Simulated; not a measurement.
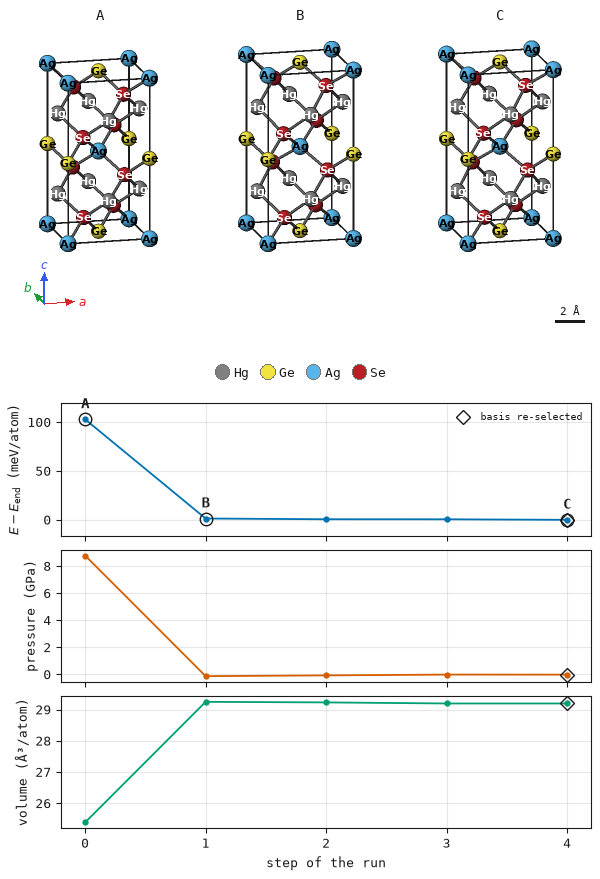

Frames of a relaxation of crystalline AgHg2GeSe4 (a generated structure, set up in I-42m), marked on the history of the run. The picture is a ball-and-stick view of the conventional cell (2 times the calculation's cell), seen slightly off an axis. Lengths and directions refer to the drawn axes.

The start is a swapped structure.

Method: DFT, PAW plane waves, PBE. (plane-wave cutoff 420 eV; k-point mesh 5 × 5 × 5; occupations cold; smearing width 0.0202 eV; no spin polarisation; cell and atoms relaxed; force threshold 0.03 eV/Å; at most 40 steps)

What happens along the run?

The largest moves relative to the cell, 0.085 Å, are those of Se atoms. Hg and Ag and Ge stay in place. The volume changes by +15.0 %, with a = b 5.909 → 6.179 Å (+4.6 %), c 11.634 → 12.235 Å (+5.2 %). Among the contacts that change: Hg–Se 2.555 → 2.725 Å, Ag–Se 2.576 → 2.676 Å, Ge–Se 2.498 → 2.549 Å. Bond angles that change, for instance: Se–Ag–Se 112.1° → 115.3°, Hg–Se–Hg 109.7° → 106.6°, Se–Hg–Se 109.8° → 106.7°. The space group stays I-42m (No. 121). Over 3 accepted moves (4 points after the start) the energy falls by 103 meV per atom. Largest force component: 0.76 eV/Å at the start, 0.0032 eV/Å at the end. Pressure: 8.78 GPa at the start and −0.02 GPa at the end. At 1 point the geometry stayed and the basis and grid were re-selected for the new cell (energy shift of 0.5 meV per atom at most each time). From step 0 to 1: Se atoms move most (0.10 Å), volume +15.2 %, energy −102 meV per atom. From step 1 to 4: Se atoms move most (0.02 Å), volume −0.2 %, energy −1.4 meV per atom.

```tsv
step	E − E(0), meV/atom	largest force component, eV/Å	pressure, GPa	volume, Å³/atom	note
0	0.00	0.7629	8.78	25.388	
1	-101.58	0.1015	-0.13	29.249	
2	-102.36	0.0111	-0.07	29.230	
3	-102.40	0.0032	-0.01	29.197	
4	-102.94	0.0032	-0.02	29.197	same geometry, new basis
```

The run behind this (8 atoms in its input) needed 2.8 min of wall time on 2 threads (processor not recorded). The command was `dft run input.yaml --threads 2 --pin off --max-ram 3584MiB --backend cpu --events-out ev --progress --plain --runs-dir out`. The program was a development build.
